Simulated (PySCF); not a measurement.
## C2H4ClFGaN: one change and its effect

System: C2H4ClFGaN.
Method of the first run: TDDFT PBE/def2-SVPD, vertical, gas phase, core orbitals frozen in the response (PySCF 2.14.0).

The geometry comes from this level: PBE0-D3(BJ)/def2-SVP. Text and figures count atoms from 1; the logs count them from 0 in places.

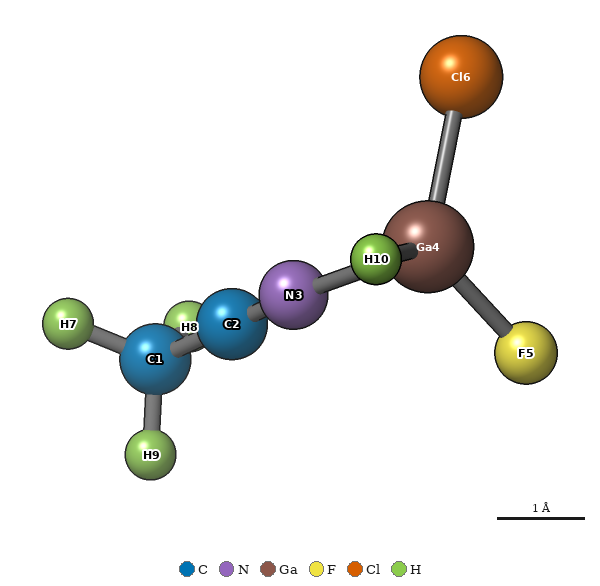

The structure as given in the input (ball-and-stick view, seen at a tilt; atoms are numbered from 1 in the order of the input). Sticks mark near contacts. Bond lengths as drawn: Cl–Ga 2.17 Å, C–C 1.44 Å, C–H 1.10 Å, C–N 1.15 Å, F–Ga 1.77 Å, Ga–H 1.55 Å and Ga–N 2.11 Å.

Input file, the first run:
```
{"job": {"kind": "uv", "xc": "PBE", "basis": "def2-SVPD", "ip": true}, "charge": 0, "multiplicity": 1}
C     -2.233987    -0.129944     0.132947
C     -0.791150    -0.074864     0.186891
N      0.357650    -0.016521     0.217666
Ga     2.450095     0.043199    -0.056785
F      2.459060    -1.164038    -1.345661
Cl     2.549475     2.071057    -0.828608
H     -2.659023     0.360830     1.019920
H     -2.584254     0.388189    -0.771442
H     -2.564804    -1.177715     0.101564
H      3.066873    -0.320672     1.322321
```

The first line tells a small driver script what to run in PySCF; the rest is the geometry in Å.

Launched with:
```bash
OMP_NUM_THREADS=1 python <driver script> task.json out
```

Hardware: 1 CPU thread, shared host.

Output (the first run):
```
coarse grid: 44400 points
cycle   1  E = -2616.9170840521  dE = -8.968e-02  |g| = 1.006e+00  |ddm| = 5.033e+00
cycle   2  E = -2615.8840695529  dE =  1.033e+00  |g| = 2.613e+00  |ddm| = 3.533e+00
cycle   3  E = -2617.0337357897  dE = -1.150e+00  |g| = 5.122e-01  |ddm| = 2.569e+00
cycle   4  E = -2617.0778033724  dE = -4.407e-02  |g| = 1.253e-01  |ddm| = 6.349e-01
cycle   5  E = -2617.0772969111  dE =  5.065e-04  |g| = 1.268e-01  |ddm| = 1.955e-01
cycle   6  E = -2617.0806492145  dE = -3.352e-03  |g| = 2.395e-02  |ddm| = 1.028e-01
cycle   7  E = -2617.0807857875  dE = -1.366e-04  |g| = 7.621e-03  |ddm| = 2.969e-02
cycle   8  E = -2617.0807989750  dE = -1.319e-05  |g| = 1.621e-03  |ddm| = 9.107e-03
cycle   9  E = -2617.0807995349  dE = -5.599e-07  |g| = 2.879e-04  |ddm| = 2.133e-03
final grid: 91536 points
cycle  10  E = -2617.0808205768  dE = -4.888e-08  |g| = 4.411e-04  |ddm| = 4.235e-03
cycle  11  E = -2617.0808203820  dE =  1.948e-07  |g| = 1.058e-03  |ddm| = 1.587e-03
cycle  12  E = -2617.0808206092  dE = -2.272e-07  |g| = 2.579e-04  |ddm| = 1.005e-03
cycle  13  E = -2617.0808206244  dE = -1.518e-08  |g| = 6.799e-05  |ddm| = 2.791e-04
cycle  14  E = -2617.0808206252  dE = -8.686e-10  |g| = 1.102e-05  |ddm| = 5.995e-05
converged SCF energy = -2617.0808206252

Static polarisability (au): isotropic 76.587, principal 61.864 73.204 94.694

Singlet excitations
state   eV       nm        f      main configurations
  1   4.6109    268.9   0.00158   H->L 0.99
  2   4.6400    267.2   0.00013   H->L+1 1.00
  3   4.7849    259.1   0.00025   H-1->L 0.99
  4   4.8540    255.4   0.01519   H-1->L+1 0.98
  5   5.1776    239.5   0.00109   H-2->L 0.90, H-2->L+1 0.10
  6   5.2553    235.9   0.02914   H-2->L+1 0.89, H-2->L 0.09
  7   5.7243    216.6   0.00470   H->L+2 1.00
  8   5.8524    211.9   0.00540   H-3->L 0.65, H-3->L+1 0.34
  9   5.8784    210.9   0.00389   H-3->L+1 0.66, H-3->L 0.33
 10   5.9046    210.0   0.00926   H-1->L+2 0.98

Triplet excitations (Tamm-Dancoff, eV): 4.5760 4.6029 4.7483 4.7567
Vertical ionisation energy (delta-SCF) = 9.9921 eV
Vertical electron affinity (delta-SCF) = -0.6264 eV
```

The second run used a changed input.

The two runs side by side:

| quantity | the first run | the second run |
| --- | --- | --- |
| outcome | converged | converged |
| total energy (hartree) | −2617.080821 | −2617.809991 |
| HOMO (eV) | −6.79 | −10.04 |
| LUMO (eV) | −2.19 | 0.73 |
| dipole moment (D) | 8.71 | 8.94 |
| lowest excitation (eV) | 4.61 | 7.01 |
| SCF iterations | 14 | 13 |
| strongest computed line (eV) | 5.26 | 7.68 |
| basis functions | 180 | 180 |
| wall time (shared host) | 3.7 min | 4 min |

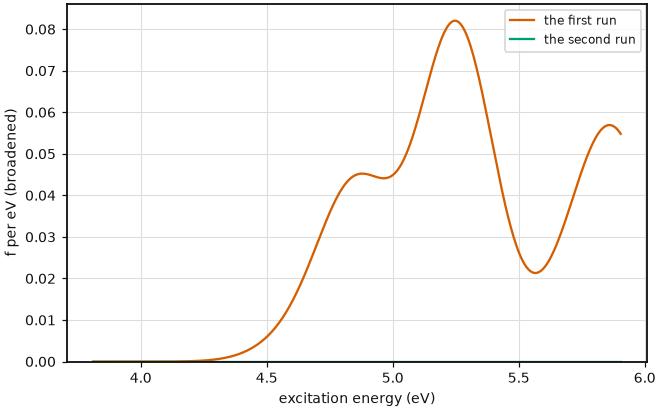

Absorption of the two runs from their computed states, each broadened by a Gaussian of 0.35 eV full width; the range ends where the shorter list of states ends.

Which change of the input explains these differences?

The change (lines with − go, lines with + come):
```diff
-"xc": "PBE"
+"xc": "wB97X-D"
```

The total energies belong to different methods, so their difference says nothing on which is more stable or more accurate. The HOMO goes from −6.79 to −10.04 eV. The LUMO goes from −2.19 to 0.73 eV. The dipole moment goes from 8.71 to 8.94 D. The lowest excitation goes from 4.61 to 7.01 eV. The strongest computed line goes from 5.26 to 7.68 eV (the strongest in each run, whichever transition that is). The functional changes from PBE to wB97X-D. Exact exchange removes part of the self-interaction error of semilocal functionals, which pushes filled and empty levels apart. The SCF takes 13 iterations against 14.

Output (the second run):
```
coarse grid: 44400 points
cycle   1  E = -2617.6607519918  dE = -1.137e-01  |g| = 8.566e-01  |ddm| = 4.481e+00
cycle   2  E = -2617.5761594994  dE =  8.459e-02  |g| = 1.206e+00  |ddm| = 1.878e+00
cycle   3  E = -2617.8078088695  dE = -2.316e-01  |g| = 9.848e-02  |ddm| = 9.901e-01
cycle   4  E = -2617.8094218157  dE = -1.613e-03  |g| = 5.999e-02  |ddm| = 1.679e-01
cycle   5  E = -2617.8100569777  dE = -6.352e-04  |g| = 1.919e-02  |ddm| = 8.124e-02
cycle   6  E = -2617.8101349987  dE = -7.802e-05  |g| = 4.896e-03  |ddm| = 2.056e-02
cycle   7  E = -2617.8101397454  dE = -4.747e-06  |g| = 1.756e-03  |ddm| = 7.560e-03
final grid: 91536 points
cycle   8  E = -2617.8099901501  dE = -1.026e-06  |g| = 1.835e-03  |ddm| = 8.212e-03
cycle   9  E = -2617.8099900234  dE =  1.267e-07  |g| = 2.103e-03  |ddm| = 3.792e-03
cycle  10  E = -2617.8099905607  dE = -5.373e-07  |g| = 2.728e-04  |ddm| = 1.947e-03
cycle  11  E = -2617.8099905756  dE = -1.487e-08  |g| = 6.163e-05  |ddm| = 2.959e-04
cycle  12  E = -2617.8099905775  dE = -1.865e-09  |g| = 2.125e-05  |ddm| = 1.555e-04
cycle  13  E = -2617.8099905776  dE = -1.696e-10  |g| = 3.345e-06  |ddm| = 4.688e-05
converged SCF energy = -2617.8099905776

Static polarisability (au): isotropic 71.184, principal 58.495 68.654 86.403

Singlet excitations
state   eV       nm        f      main configurations
  1   7.0096    176.9   0.01194   H->L 0.43, H->L+1 0.41
  2   7.1162    174.2   0.00311   H->L+1 0.48, H->L 0.43
  3   7.1906    172.4   0.02224   H-1->L 0.50, H-1->L+1 0.30
  4   7.2981    169.9   0.01217   H-1->L+1 0.51, H-1->L 0.28, H-2->L 0.08
  5   7.5614    164.0   0.00291   H-2->L 0.44, H-2->L+1 0.24
  6   7.6830    161.4   0.08586   H-2->L+1 0.49, H-2->L 0.25
  7   7.8982    157.0   0.04490   H->L+4 0.20, H->L+3 0.18, H-7->L+1 0.10
  8   7.9096    156.8   0.02863   H-6->L 0.18, H->L+4 0.14, H->L+3 0.14
  9   8.0281    154.4   0.02526   H-1->L+4 0.26, H-1->L+3 0.25, H-7->L+1 0.12
 10   8.2182    150.9   0.03080   H->L+2 0.41, H->L+4 0.14, H->L+5 0.09

Triplet excitations (Tamm-Dancoff, eV): 6.4383 6.8159 6.9367 6.9973
Vertical ionisation energy (delta-SCF) = 10.6310 eV
```

For both runs: Spin–orbit coupling is left out, which matters for the heavy atoms.

Hardware used for the timed runs behind this: one thread of Arm Neoverse N1. The machines were shared with other jobs.
